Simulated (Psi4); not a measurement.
# CAM-B3LYP/def2-TZVPPD (core potential) run of AgI (SMILES [Ag][I])

Aim: the energy change on altering one bond length of AgI at CAM-B3LYP/def2-TZVPPD (core potential), from 2 runs. 

The calculation is run with Psi4 1.11.

2 further runs of the same task are left out: 2 set aside as unsound or not needed.

## Step 1: Starting point

AgI: 2 atoms, total charge 0, spin state singlet. As SMILES, `[Ag][I]`. Geometry: the measured bond length.

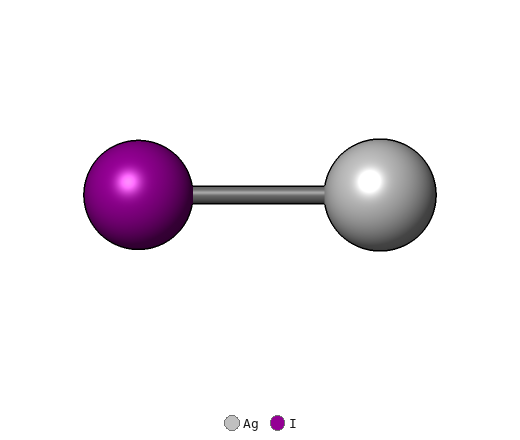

The structure, seen from a chosen angle (silver light grey, iodine purple).

## Step 2: The energy at CAM-B3LYP/def2-TZVPPD (core potential)

Contents of calc.inp:

```
memory 1600 mb

molecule molecule1 {
  0 1
  Ag     0.000000     0.000000     0.000000
  I      0.000000     0.000000     2.544621
  symmetry c1
  no_reorient
  no_com
}

set globals {
  puream               true
  e_convergence        1e-09
  d_convergence        1e-08
  scf_type             pk
  dft_radial_points    99
  dft_spherical_points 590
}

E, wfn = energy("cam-b3lyp/def2-TZVPPD", return_wfn=True)
oeprop(wfn, "DIPOLE", "QUADRUPOLE", "LOWDIN_CHARGES", title="CAM-B3LYP")
```

On the command line:

```console
$ psi4 -i calc.inp -o calc.out -n 1
```

calc.out:

```text
[...]
    !!!  WARNING: ECP capability is in beta. Please check occupations closely.  !!!
[...]
  Running in c1 symmetry.
[...]
  Nuclear repulsion =   98.780594465050001
[...]
  Multiplicity = 1
[...]
  Nalpha       = 22
  Nbeta        = 22
[...]
    Number of basis functions: 115
[...]
   @RKS iter   1:  -443.98225634631399   -1.83334e+00   1.04762e-02 ADIIS/DIIS
[...]
   @RKS iter  14:  -444.71566204227753   -4.71800e-12   7.12478e-09 DIIS
[...]
    Orbital Energies [Eh]
    ---------------------
    Doubly Occupied:
       1A     -6.880660     2A     -4.904083     3A     -4.896715
       4A     -4.896715     5A     -3.849658     6A     -2.446893
       7A     -2.442003     8A     -2.442003     9A     -1.951188
      10A     -1.948551    11A     -1.948551    12A     -1.942238
      13A     -1.942237    14A     -0.735010    15A     -0.455053
      16A     -0.446283    17A     -0.446283    18A     -0.434976
      19A     -0.434975    20A     -0.328215    21A     -0.295513
      22A     -0.295513
[...]
  @RKS Final Energy:  -444.71566204227753
   => Energetics <=
    Nuclear Repulsion Energy =             98.7805944650500010
    One-Electron Energy =                -976.7918315261093767
    Two-Electron Energy =                 459.6296157456343963
    DFT Exchange-Correlation Energy =     -26.3340407268526135
    Empirical Dispersion Energy =           0.0000000000000000
    VV10 Nonlocal Energy =                  0.0000000000000000
    Total Energy =                       -444.7156620422775291
[...]
 Multipole Moments:
 ------------------------------------------------------------------------------------
     Multipole            Electronic (a.u.)      Nuclear  (a.u.)        Total (a.u.)
 ------------------------------------------------------------------------------------
 L = 1.  Multiply by 2.5417464519 to convert [e a0] to [Debye]
 Dipole X            :          0.0000003            0.0000000            0.0000003
 Dipole Y            :          0.0000005            0.0000000            0.0000005
 Dipole Z            :       -122.2321644          120.2159196           -2.0162448
 Magnitude           :                                                    2.0162448
 L = 2.  Multiply by 1.3450342976 to convert [e a0^2] to [Debye ang]
 Quadrupole XX       :        -35.1793174            0.0000000          -35.1793174
 Quadrupole XY       :          0.0000002            0.0000000            0.0000002
[...]
```

It took 21 s on 1 thread of Intel Xeon Platinum 8259CL at 2.50GHz (Skylake/Cascade Lake), shared host; peak memory 0.84 GiB.

## Step 3: The distorted shape: energy and gradient at CAM-B3LYP/def2-TZVPPD (core potential)

Contents of input.in:

```
memory 1600 MB

molecule geom {
  0 1
  Ag     0.000000     0.000000    -3.053579
  I      0.000000     0.000000     2.544621
  symmetry c1
  no_reorient
  no_com
}

set globals {
  puream true
  e_convergence 1e-09
  d_convergence 1e-08
  scf_type pk
  dft_radial_points 99
  dft_spherical_points 590
}

e_tot, wfn = gradient('cam-b3lyp/def2-TZVPPD', return_wfn=True)
oeprop(wfn, 'DIPOLE', 'MAYER_INDICES', 'WIBERG_LOWDIN_INDICES', title='CAM-B3LYP')
print_variables()
```

On the command line:

```console
$ psi4 -n 1 input.in input.out
```

input.out:

```text
[...]
    !!!  WARNING: ECP capability is in beta. Please check occupations closely.  !!!
[...]
  Running in c1 symmetry.
[...]
  Nuclear repulsion =   44.899999119047195
[...]
  Multiplicity = 1
[...]
  Nalpha       = 22
  Nbeta        = 22
[...]
    Number of basis functions: 115
[...]
   @RKS iter   1:  -443.97250208686825   -2.21927e+00   9.27861e-03 ADIIS/DIIS
[...]
   @RKS iter  33:  -444.59378165151605   -1.81899e-12   1.70658e-09 DIIS
[...]
    Orbital Energies [Eh]
    ---------------------
    Doubly Occupied:
       1A     -6.845100     2A     -4.869873     3A     -4.860359
       4A     -4.860359     5A     -3.898461     6A     -2.493258
       7A     -2.493258     8A     -2.492960     9A     -1.915939
      10A     -1.913283    11A     -1.913283    12A     -1.905350
      13A     -1.905349    14A     -0.684487    15A     -0.488917
      16A     -0.488916    17A     -0.488551    18A     -0.488551
      19A     -0.488408    20A     -0.261599    21A     -0.261599
      22A     -0.247053
[...]
  @RKS Final Energy:  -444.59378165151605
   => Energetics <=
    Nuclear Repulsion Energy =             44.8999991190471945
    One-Electron Energy =                -869.0171270920043298
    Two-Electron Energy =                 405.8012738326988824
    DFT Exchange-Correlation Energy =     -26.2779275112577579
    Empirical Dispersion Energy =           0.0000000000000000
    VV10 Nonlocal Energy =                  0.0000000000000000
    Total Energy =                       -444.5937816515160534
[...]
  -Total Gradient:
     Atom            X                  Y                   Z
    ------   -----------------  -----------------  -----------------
       1        0.000000000807     0.000000000832    -0.007902853400
       2       -0.000000000806    -0.000000000832     0.007901144204
[...]
 Multipole Moments:
 ------------------------------------------------------------------------------------
     Multipole            Electronic (a.u.)      Nuclear  (a.u.)        Total (a.u.)
 ------------------------------------------------------------------------------------
 L = 1.  Multiply by 2.5417464519 to convert [e a0] to [Debye]
 Dipole X            :          0.0000001            0.0000000            0.0000001
 Dipole Y            :          0.0000001            0.0000000            0.0000001
 Dipole Z            :        -15.4045346           10.5777873           -4.8267473
 Magnitude           :                                                    4.8267473
[...]
```

Run time: 48 s. Hardware: 1 thread of Intel Xeon Platinum 8259CL at 2.50GHz (Skylake/Cascade Lake), shared host; peak memory 0.86 GiB.

## Step 4: What came out

At CAM-B3LYP/def2-TZVPPD (core potential):

```
                                                          quantity          value
                                         first shape: total energy  -444.71566 Eh
                                        first shape: dipole moment         5.12 D
                                          first shape: HOMO energy       -8.04 eV
                                          first shape: LUMO energy       -2.31 eV
                                        first shape: HOMO–LUMO gap        5.73 eV
                                     distorted shape: total energy  -444.59378 Eh
                                    distorted shape: dipole moment        12.27 D
                                      distorted shape: HOMO energy       -6.72 eV
                                      distorted shape: LUMO energy       -4.80 eV
                                    distorted shape: HOMO–LUMO gap        1.92 eV
                         distorted shape: largest force on an atom     0.406 eV/Å
energy change with the Ag1–I2 bond stretched from 2.545 to 5.598 Å       3.317 eV
```

One bond (distorted shape) is far stretched, which a spin-restricted single reference describes badly; a broken-symmetry solution may lie lower. With the Ag1–I2 bond stretched from 2.545 to 5.598 Å the energy rises by 3.32 eV (320 kJ/mol). The first shape isn't relaxed at this level, so the change isn't measured from a minimum. A restricted reference can't describe the breaking bond well at this length.
